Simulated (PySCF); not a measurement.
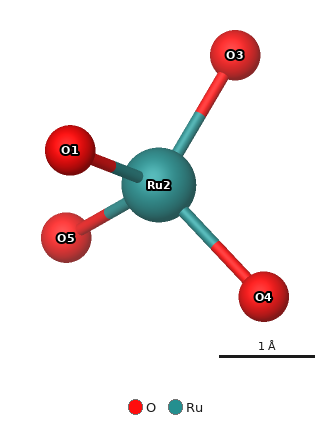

Figure 1. The structure (ball-and-stick view, seen at a tilt; atoms are numbered from 1 in the order of the input). Sticks mark near contacts. Bond lengths as drawn: O–Ru 1.66 Å.

## Single-point calculation, with input and output: RuO4

RuO4, SMILES [O]=[Ru](=[O])(=[O])=[O], computed with B2PLYP/def2-TZVPP, RKS, core potentials def2-svp (PySCF 2.14.0).

The geometry was optimised with PBE0-D4/def2-TZVP.

## Input (input.py)
```python
from pyscf import gto, dft, mp

system = gto.Mole()
system.atom = '''
O     -0.844061    -0.307752     1.416827
Ru    -0.002366    -0.018253     0.011892
O      1.401328    -0.910247     0.012731
O     -0.935710    -0.454601    -1.293575
O      0.369120     1.599743    -0.088306
'''
system.verbose = 3
system.spin = 0
system.basis = 'def2-tzvpp'
system.ecp = {'Ru': 'def2-svp'}
system.max_memory = 1860
system.charge = 0
system.build()

calc0 = dft.RKS(system)
calc0.xc = '0.53*HF + 0.47*B88, 0.73*LYP'
calc0.conv_tol = 1e-10
calc0.grids.level = 5
calc0.kernel()
if not calc0.converged:
    calc0 = calc0.newton().run(calc0.mo_coeff, calc0.mo_occ)

pt = mp.MP2(calc0, frozen=4).run()
energy = calc0.e_tot + 0.27 * pt.e_corr
print('PT2 part  %.8f' % (0.27 * pt.e_corr))
print('Final energy', energy)
```

Hardware: 1 thread of Intel Xeon @ 2.70GHz, 189 GiB of memory available, shared host.

Launch command:
```bash
OMP_NUM_THREADS=1 python input.py
```

## What the program printed
```
converged SCF energy = -394.993786192334
E(RMP2) = -397.518806679155  E_corr = -2.52502048682077
E(SCS-RMP2) = -397.334666059004  E_corr = -2.34087986666983
PT2 part  -0.68175553
Final energy -395.6755417237759
```

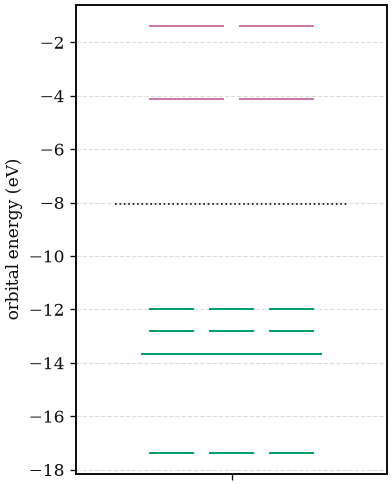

Figure 2. Orbital energies near the frontier; the dotted line parts filled from empty levels, and levels within 0.02 eV of each other stand side by side. Highest filled −11.97 eV, lowest empty −4.14 eV, 7.83 eV apart.

## Summary

```json
{"quantity": "outcome", "value": "converged"}
{"quantity": "total energy", "value": "−395.675542 hartree"}
{"quantity": "SCF energy", "value": "−394.993786 hartree"}
{"quantity": "basis functions", "value": "180"}
{"quantity": "HOMO", "value": "−11.97 eV"}
{"quantity": "LUMO", "value": "−4.14 eV"}
{"quantity": "dipole moment", "value": "0.00 D"}
{"quantity": "wall time", "value": "56 s"}
{"quantity": "peak memory", "value": "1.6 GiB"}
```
